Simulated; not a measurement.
# MgCu2: single-point calculation

The run: single-point calculation of MgCu2 (Fd-3m, 6 atoms in the cell). Method and program: DFT, LDA, all-electron LAPW, scalar-relativistic, no spin polarisation.

It belongs to a series of runs on one base structure; here: reactant 2, LAPW. Figures and captions count atoms from 1; the log counts them from 0 in places.

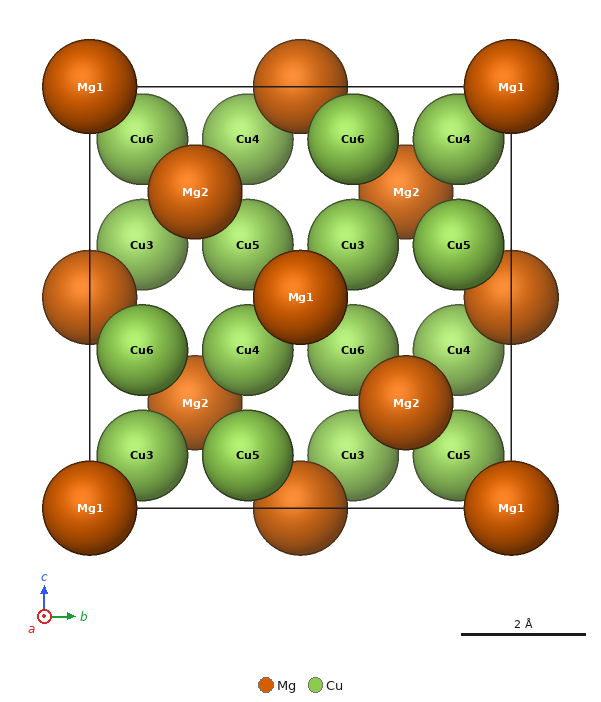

*The input geometry (spheres-only view of the cell 4 times as large as that of the calculation, set on its symmetry axes, along the a axis; atoms are numbered from 1 in the order of the input).*

### The input
```yaml
crystal:
  lattice:
    - [0.0, 3.4212034306, 3.4212034306]
    - [3.4212034306, 0.0, 3.4212034306]
    - [3.4212034306, 3.4212034306, 0.0]
  atoms:
    - { symbol: Mg, position: [0.0, 0.0, 0.0] }
    - { symbol: Mg, position: [0.25, 0.25, 0.25] }
    - { symbol: Cu, position: [0.625, 0.625, 0.625] }
    - { symbol: Cu, position: [0.125, 0.625, 0.625] }
    - { symbol: Cu, position: [0.625, 0.625, 0.125] }
    - { symbol: Cu, position: [0.625, 0.125, 0.625] }
kpoints:
  mp_grid: { grid: [8, 8, 8] }
scf:
  occupations: { method: fermi_dirac, width: 0.05 }
hamiltonian:
  xc: lda
  pseudopotentials: { kind: all_electron, lapw: { basis_error: 0.0005 } }
output:
  forces: true
  stress: true
  eigenvalues: true
```

Hardware: 2 threads of Arm Neoverse V2, 24 GiB of memory available, shared host.

Launched with:
```bash
dft run input.yaml --threads 2 --pin off --max-ram 5120MiB --backend cpu --events-out ev --progress --plain --runs-dir out
```

### Output
```
LAPW: plane waves up to 9.728 Å⁻¹, error target 5.0e-4 eV per atom; small_component_spin mean_spin; Mg in spheres of 1.210 Å, 10 of its electrons in bands, Dirac shells []; Cu in spheres of 1.210 Å, 19 of its electrons in bands, Dirac shells [] (how accurate: hamiltonian.pseudopotentials.lapw.basis_error, Limitations)
Engine: dft, aarch64-unknown-linux-gnu
Pseudopotentials: kind: all_electron
Pseudopotential: Mg, LAPW, valence charge 10, lapw/all_electron/scalar/gaussian/Mg, Koelling and Harmon's equation, gaussian nucleus
Pseudopotential: Cu, LAPW, valence charge 19, lapw/all_electron/scalar/gaussian/Cu, Koelling and Harmon's equation, gaussian nucleus
Functional definition: SPW92
  exchange = slater_x
  correlation = pw_c
Crystal: 6 atoms, lattice volume = 80.088 Å³
Basis set: ecut = 360.56488717023615 eV, 1243 PW (Γ), exchange–correlation at level 2
Bands: 58, of which v1, the nominal top of the filled ones, is band 48 counted from 1 (47 counted from 0)
Symmetry: 48 space group operations
Space group: Fd-3m (ITA 227), of the structure as read, at distance tolerance 4.3e-5 Å
k-points: 29 of 512
Non-local potential: Mg, projectors of the file, none
Non-local potential: Cu, projectors of the file, none
Initial density: superposition of atomic densities (chi_scale 0.1, normalization cell, long waves kept (reshape's long-wave potential 0.00 eV rms))
Initial wavefunctions: plane waves of lowest kinetic energy (no species holds an atomic orbital)
Functional: x = slater, c = lda
iter 1 solved again at ethr=2.63e-3 eV; its pass at ethr=1.00e-1 eV (dr2=2.52e0 eV) is discarded
SCF iter   1: F=—  HF=-190724.167266 eV  |F-HF|=—  |Δ(HF+E_count)|=         —  Δρ=5.97e-2  dr2=2.52e0  ethr=2.63e-3  ⟨swp⟩=2.0  Hψ=11020  notcnv=0
preconditioner: auto → Kerker (q_TF=auto, 2.812 Å⁻¹)  [metal: Δε(μ)=0.073 eV  Ē_g=7.922 eV  σ=0.050 eV  W_gap=0.33  n_scr=26 (ndim 8)  ℏωp=28.7 eV  f_vac=0.000  D(μ)=2.86/eV (n_scr^D=14)]
SCF iter   2: F=—  HF=-190735.295499 eV  |F-HF|=—  |Δ(HF+E_count)|=    1.11e1  Δρ=4.98e-2  dr2=4.46e0  ethr=2.63e-3  ⟨swp⟩=3.0  Hψ=5913  notcnv=0
preconditioner: auto → Resta (q_TF=auto, 2.812 Å⁻¹)  ε∞=6.6  [insulator: Δε(μ)=0.157 eV  Ē_g=12.161 eV  σ=0.050 eV  W_gap=0.57  n_scr=26 (ndim 8)  ℏωp=28.7 eV  f_vac=0.000  D(μ)=0.81/eV (n_scr^D=0)  ε∞_Penn≈6.6]
SCF iter   3: F=—  HF=-190721.597856 eV  |F-HF|=—  |Δ(HF+E_count)|=    1.37e1  Δρ=2.57e-2  dr2=1.59e0  ethr=2.63e-3  ⟨swp⟩=2.9  Hψ=5034  notcnv=0
iter 4 solved again at ethr=9.95e-5 eV; its pass at ethr=1.66e-3 eV (dr2=9.56e-2 eV) is discarded
SCF iter   4: F=—  HF=-190719.181648 eV  |F-HF|=—  |Δ(HF+E_count)|=    2.42e0  Δρ=1.09e-2  dr2=9.54e-2  ethr=9.95e-5  ⟨swp⟩=2.0  Hψ=8538  notcnv=0
SCF iter   5: F=—  HF=-190719.087321 eV  |F-HF|=—  |Δ(HF+E_count)|=   9.43e-2  Δρ=1.92e-3  dr2=3.75e-3  ethr=9.94e-5  ⟨swp⟩=2.2  Hψ=4984  notcnv=0
SCF iter   6: F=—  HF=-190719.085817 eV  |F-HF|=—  |Δ(HF+E_count)|=   1.50e-3  Δρ=8.81e-4  dr2=6.59e-4  ethr=3.91e-6  ⟨swp⟩=2.0  Hψ=4720  notcnv=0
SCF iter   7: F=—  HF=-190719.085244 eV  |F-HF|=—  |Δ(HF+E_count)|=   5.73e-4  Δρ=2.76e-4  dr2=6.88e-5  ethr=6.86e-7  ⟨swp⟩=2.0  Hψ=4720  notcnv=0
SCF iter   8: F=—  HF=-190719.085199 eV  |F-HF|=—  |Δ(HF+E_count)|=   4.52e-5  Δρ=1.06e-4  dr2=1.10e-5  ethr=7.16e-8  ⟨swp⟩=2.0  Hψ=4720  notcnv=0
SCF iter   9: F=—  HF=-190719.085194 eV  |F-HF|=—  |Δ(HF+E_count)|=   4.55e-6  Δρ=2.57e-5  dr2=6.39e-7  ethr=1.15e-8  ⟨swp⟩=2.1  Hψ=4724  notcnv=0
SCF iter  10: F=—  HF=-190719.085194 eV  |F-HF|=—  |Δ(HF+E_count)|=   2.36e-7  Δρ=1.11e-5  dr2=1.66e-7  ethr=6.65e-10  ⟨swp⟩=2.1  Hψ=4723  notcnv=0
SCF iter  11: F=-190719.085194 eV  HF=-190719.085194 eV  |F-HF|=2.97e-8  |Δ(HF+E_count)|=   1.50e-7  Δρ=1.81e-6  dr2=4.10e-9  ethr=1.73e-10  ⟨swp⟩=2.0  Hψ=4720  notcnv=0
SCF 1 converged in 11 iterations: F = -190719.085194 eV  dr2 = 4.10e-9
```

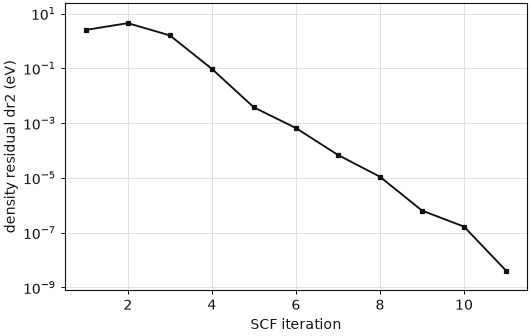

*Convergence of the self-consistent field: density residual dr2 against the SCF iteration.*

The residual falls almost steadily, with no more than small rises.

```
SCF converged after 11 iterations
Free energy (F): -190719.085194 eV
Harris-Foulkes:  -190719.085194 eV  (|F-HF|=2.97e-8)
Internal energy: -190719.065277 eV  (E = F + TS)
E sigma→0 (E₀):  -190719.075235 eV
Entropy (-TS):   -0.019917 eV (-3.319 meV/atom)
Fermi energy:    12.884175 eV
--- Per-component energies (eV) ---
  E_band       = -2300.557481
  E_kinetic    = 193737.713425
  E_xc         = -7931.164810
  E_electrostatic = -376525.613891  (all electrons and nuclei)
  E_smearing   = -0.019917  (= −TS)
  E_closure    = 0.000000  (closes the sum)
  E_atoms      = -190695.652379  (free atoms, spherical and without spin; not in F)
  Σ components = -190719.085194   (vs F -190719.085194, Δ=0.00e0)
  Basis errors (estimates in eV, not in F): energy 1.1e-4 per atom: plane waves 9.5e-5 (5.2e-5 summed), levels above the bands 2.3e-60, relativity 2.9e-9, radial functions 1.5e-5, core shells 1.2e-10; eigenvalues (radial functions only) 5.7e-7; not estimated: angular momenta, meshes, grids; target (lapw.basis_error) 5.0e-4; muffin-tin radii Mg 1.210 Å, Cu 1.210 Å
--- Forces (eV/Å), atoms counted from 1 ---
  atom   1  Mg    -0.00000000    -0.00000000    -0.00000000
  atom   2  Mg    -0.00000000    -0.00000000    -0.00000000
  atom   3  Cu     0.00000000    -0.00000000    -0.00000000
  atom   4  Cu     0.00000000    -0.00000000    -0.00000000
  atom   5  Cu     0.00000000     0.00000000     0.00000000
  atom   6  Cu     0.00000000    -0.00000000     0.00000000
  max |Σ_I F_I| component: 4.63e-18 eV/Å
--- Stress (GPa, compression-positive) ---
       -0.005645       0.000000       0.000000
        0.000000      -0.005645      -0.000000
        0.000000      -0.000000      -0.005645
  P = ⅓ Tr σ = -0.0056 GPa (-0.056 kbar)
--- Band table (eV; the first three rows and the last of 29) ---
  k-point 0: bands = ["-99.1520", "-99.1309", "-99.1309", "-99.1309", "-61.9103", "-61.9042", "-57.0516", "-56.9999", "-56.9999", "-56.9999", "-56.9848", "-56.9848", "-56.9265", "-56.9265", "-56.9265", "-56.8796", "-56.8796", "-56.8796", "-29.3407", "-29.3407", "-29.3407", "-29.3194", "-29.3194", "-29.3194", "3.8108", "7.5124", "8.2915", "8.2915", "8.2915", "8.6778", "8.6778", "8.6778", "8.9400", "8.9400", "10.3903", "10.3903", "10.3903", "10.4919", "10.4919", "10.5236", "10.5236", "10.5236", "11.3278", "11.3278", "11.3278", "12.7268", "12.9019", "12.9019", "12.9019", "15.7755", "15.7755", "16.0186", "16.0186", "16.0186", "17.2783", "19.4261", "19.4787", "19.4787"]
  k-point 1: bands = ["-99.1514", "-99.1315", "-99.1309", "-99.1309", "-61.9101", "-61.9044", "-57.0474", "-56.9985", "-56.9982", "-56.9982", "-56.9838", "-56.9838", "-56.9285", "-56.9285", "-56.9265", "-56.8851", "-56.8804", "-56.8804", "-29.3410", "-29.3410", "-29.3405", "-29.3196", "-29.3191", "-29.3191", "3.9643", "7.5615", "8.2924", "8.3327", "8.3327", "8.6224", "8.7340", "8.7340", "8.9645", "8.9645", "10.3320", "10.3320", "10.3725", "10.3867", "10.4420", "10.4420", "10.5088", "10.5088", "11.1304", "11.1304", "11.3278", "11.8869", "12.8044", "13.0647", "13.0647", "15.3720", "15.3720", "16.3528", "16.3528", "16.5980", "17.8711", "18.7954", "20.1143", "20.1143"]
  k-point 2: bands = ["-99.1498", "-99.1331", "-99.1309", "-99.1309", "-61.9096", "-61.9048", "-57.0374", "-56.9948", "-56.9948", "-56.9931", "-56.9794", "-56.9794", "-56.9345", "-56.9345", "-56.9265", "-56.9007", "-56.8821", "-56.8821", "-29.3417", "-29.3417", "-29.3401", "-29.3202", "-29.3184", "-29.3184", "4.4154", "7.6400", "8.2792", "8.4407", "8.4407", "8.4523", "8.8779", "8.8779", "9.0628", "9.0628", "9.9929", "10.0904", "10.0904", "10.3348", "10.3348", "10.3782", "10.4882", "10.4882", "10.5109", "10.7921", "10.7921", "11.3277", "12.8261", "13.2726", "13.2726", "14.8810", "14.8810", "16.6458", "17.0496", "17.0496", "18.6045", "20.4349", "21.6343", "21.6343"]
  k-point 28: bands = ["-99.1414", "-99.1414", "-99.1309", "-99.1309", "-61.9072", "-61.9072", "-56.9938", "-56.9938", "-56.9832", "-56.9832", "-56.9590", "-56.9590", "-56.9559", "-56.9559", "-56.9351", "-56.9351", "-56.8930", "-56.8930", "-29.3447", "-29.3447", "-29.3301", "-29.3301", "-29.3155", "-29.3155", "7.1048", "7.1048", "7.8452", "7.8452", "8.9607", "8.9607", "8.9657", "8.9657", "9.0751", "9.0751", "9.4898", "9.4898", "9.5422", "9.5422", "9.9023", "9.9023", "10.1904", "10.1904", "10.3410", "10.3410", "10.7471", "10.7471", "11.1894", "11.1894", "14.9802", "14.9802", "16.4272", "16.4272", "21.0056", "21.0056", "21.6458", "21.6458", "22.0023", "22.0023"]
```

### Key numbers

| quantity | value |
| --- | --- |
| outcome | converged |
| space group (tolerance 0.01 Å) | Fd-3m (227) |
| electrons in bands (core shells apart) | 96 |
| free energy | −190719.0852 eV |
| Fermi energy | 12.884 eV |
| pressure | −0.01 GPa |
| largest force (length of the vector) | under 0.001 eV/Å |
| wall time | 34 s (CPU time 68 s) |
| peak memory | 0.69 GiB |
